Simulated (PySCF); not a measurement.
# C2H8N2 (1,2-dimethylhydrazine): levels of theory compared

Aim: a comparison of 4 runs (HF/3-21G, HF/cc-pVDZ, HF/def2-SVP, B3LYP/6-31G*) of C2H8N2 (1,2-dimethylhydrazine). The job is set up through a Python script.

The calculation is run with PySCF 2.14.0.

## (1) The system as given

The species is C2H8N2 (12 atoms), meant as a singlet with charge 0. SMILES: `CNNC`. Geometry: relaxed at GFN2-xTB. This is one conformer, not always the lowest.

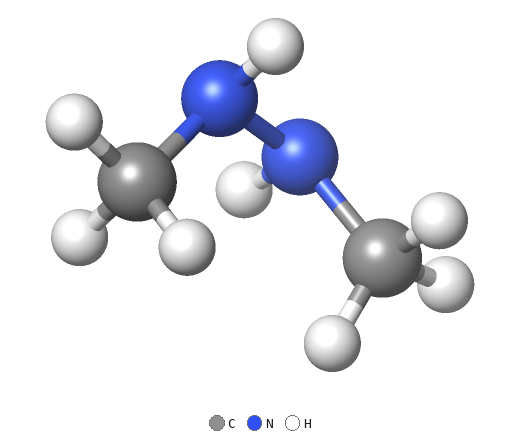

The structure, seen from a chosen angle (carbon grey, nitrogen blue, hydrogen white).

## (2) Energy and forces at HF/3-21G (run 1)

Contents of calc.py:

```python
# CNNC
import pyscf.grad
from pyscf import gto, scf

mol = gto.M(
    atom='''
C       -1.110020       0.997050      -0.221620
N       -0.864130      -0.071800       0.736770
N        0.477080      -0.462720       0.923380
C        1.224170      -0.839550      -0.268640
H       -0.875310       0.742120      -1.263930
H       -2.163920       1.261090      -0.158000
H       -0.516310       1.865090       0.069560
H       -1.390760      -0.902780       0.477500
H        0.951060       0.295740       1.408280
H        1.392400      -0.021540      -0.982890
H        0.685090      -1.641470      -0.775170
H        2.190640      -1.221240       0.054750
''',
    basis='3-21g',
    charge=0,
    max_memory=1860,
    verbose=4,
)

mf = scf.RHF(mol)
mf.conv_tol = 1e-10
mf.kernel()
if not mf.converged:
    mf = mf.newton().run(mf.mo_coeff, mf.mo_occ)

e_final = mf.e_tot
print('E(%s) = %.9f' % ('HF', e_final))
grad = mf.Gradients().kernel()
mf.analyze()
```

Run with:

```
$ OMP_NUM_THREADS=1 python calc.py
```

Standard output:

```text
PySCF version 2.14.0

[... 82 lines left out ...]
One-electron Energy =                 -525.831519462322376
[... 12 lines left out ...]
MO #8   energy= -0.858402659012066 occ= 2
[... 10 lines left out ...]
MO #19  energy= 0.301252052989945  occ= 0
[... 10 lines left out ...]
MO #30  energy= 0.938683217201125  occ= 0
[... 10 lines left out ...]
MO #41  energy= 1.36299751139357   occ= 0
[... 10 lines left out ...]
MO #52  energy= 3.05971162612581   occ= 0
[... 67 lines left out ...]
Dipole moment(X, Y, Z, Debye):  0.49228,  0.67994, -2.11152
```

It took 3.6 s on 1 thread of Intel Xeon at 2.70GHz, shared host; peak memory 0.13 GiB.

## (3) Energy and forces at HF/cc-pVDZ (run 2)

Contents of input.py:

```python
# CNNC
from pyscf import gto, scf

mol = gto.M(
    atom=[
    ('C', (-1.110020, 0.997050, -0.221620)),
    ('N', (-0.864130, -0.071800, 0.736770)),
    ('N', (0.477080, -0.462720, 0.923380)),
    ('C', (1.224170, -0.839550, -0.268640)),
    ('H', (-0.875310, 0.742120, -1.263930)),
    ('H', (-2.163920, 1.261090, -0.158000)),
    ('H', (-0.516310, 1.865090, 0.069560)),
    ('H', (-1.390760, -0.902780, 0.477500)),
    ('H', (0.951060, 0.295740, 1.408280)),
    ('H', (1.392400, -0.021540, -0.982890)),
    ('H', (0.685090, -1.641470, -0.775170)),
    ('H', (2.190640, -1.221240, 0.054750)),
],
    verbose=3,
    basis='cc-pvdz',
    max_memory=1860,
    charge=0,
    spin=0,
)

hf = scf.RHF(mol)
hf.conv_tol = 1e-10
hf.kernel()
if not hf.converged:
    hf = hf.newton().run(hf.mo_coeff, hf.mo_occ)

etot = hf.e_tot
print(f'total energy: {etot:.8f} hartree')
grad = hf.nuc_grad_method().kernel()
hf.analyze()
```

Run with:

```
$ OMP_NUM_THREADS=1 python input.py
```

Standard output:

```text
converged SCF energy = -189.245561924062
[... 20 lines left out ...]
MO #11  energy= -0.602178013096414 occ= 2
[... 16 lines left out ...]
MO #28  energy= 0.491515086279618  occ= 0
[... 16 lines left out ...]
MO #45  energy= 1.07979561480444   occ= 0
[... 16 lines left out ...]
MO #62  energy= 1.86868982246681   occ= 0
[... 16 lines left out ...]
MO #79  energy= 2.38635422651159   occ= 0
[... 16 lines left out ...]
MO #96  energy= 3.49461125602433   occ= 0
[... 13 lines left out ...]
Dipole moment(X, Y, Z, Debye):  0.37271,  0.51515, -1.59971
```

It took 18 s on 1 thread of Intel Xeon at 2.70GHz, shared host; peak memory 0.2 GiB.

Run 3 isn't shown in full; the table further down has it.

## (4) Energy and forces at B3LYP/6-31G(d) (spherical functions) (run 4)

Contents of input.py:

```python
# CNNC
import pyscf.grad
from pyscf import gto, dft

mol = gto.M(
    atom='''
C   -1.110020   0.997050  -0.221620
N   -0.864130  -0.071800   0.736770
N    0.477080  -0.462720   0.923380
C    1.224170  -0.839550  -0.268640
H   -0.875310   0.742120  -1.263930
H   -2.163920   1.261090  -0.158000
H   -0.516310   1.865090   0.069560
H   -1.390760  -0.902780   0.477500
H    0.951060   0.295740   1.408280
H    1.392400  -0.021540  -0.982890
H    0.685090  -1.641470  -0.775170
H    2.190640  -1.221240   0.054750
''',
    verbose=3,
    max_memory=1860,
    basis='6-31g*',
)

mf = dft.RKS(mol)
mf.xc = 'b3lyp'
mf.grids.level = 5
mf.conv_tol = 1e-10
mf.kernel()
if not mf.converged:
    mf = mf.newton().run(mf.mo_coeff, mf.mo_occ)

etot = mf.e_tot
print(f'total energy: {etot:.8f} hartree')
grad = mf.Gradients().kernel()
dip = mf.dip_moment()
pop, q = mf.mulliken_pop()
```

Run with:

```
$ OMP_NUM_THREADS=1 python input.py
```

Standard output:

```text
converged SCF energy = -190.472260913988
total energy: -190.47226091 hartree
[... 8 lines left out ...]
Dipole moment(X, Y, Z, Debye):  0.35563,  0.49187, -1.52669
[... 85 lines left out ...]
charge of   11H =      0.15202
```

Wall time 36 s (1 thread of Intel Xeon at 2.70GHz, shared host); peak memory 0.74 GiB.

## (5) The series

```
run                               level  integration grid  energy (Eh)  dipole moment (D)  HOMO energy (eV)  LUMO energy (eV)  wall time
  1                            HF/3-21G                 –  -188.171423               2.27             -9.33              6.91      3.6 s
  2                          HF/cc-pVDZ                 –  -189.245562               1.72             -9.59              4.88       18 s
  3                         HF/def2-SVP                 –  -189.092523               1.89             -9.65              4.68       14 s
  4  B3LYP/6-31G* (spherical functions)                 5  -190.472261               1.64             -5.48              2.25       36 s
```

## (6) Outcome

```
                       quantity          value
            run 4: total energy  -190.47226 Eh
           run 4: dipole moment         1.64 D
             run 4: HOMO energy       -5.48 eV
             run 4: LUMO energy        2.25 eV
           run 4: HOMO–LUMO gap        7.73 eV
run 4: largest force on an atom     0.460 eV/Å
```

In words: The dipole moment (its size) runs from 1.64 D (B3LYP/6-31G*) to 2.27 D (HF/3-21G). The two ends differ in method and basis. The HOMO–LUMO gap runs from 7.73 eV (B3LYP/6-31G*) to 16.24 eV (HF/3-21G). All runs together took 72 s, the longest 36 s.
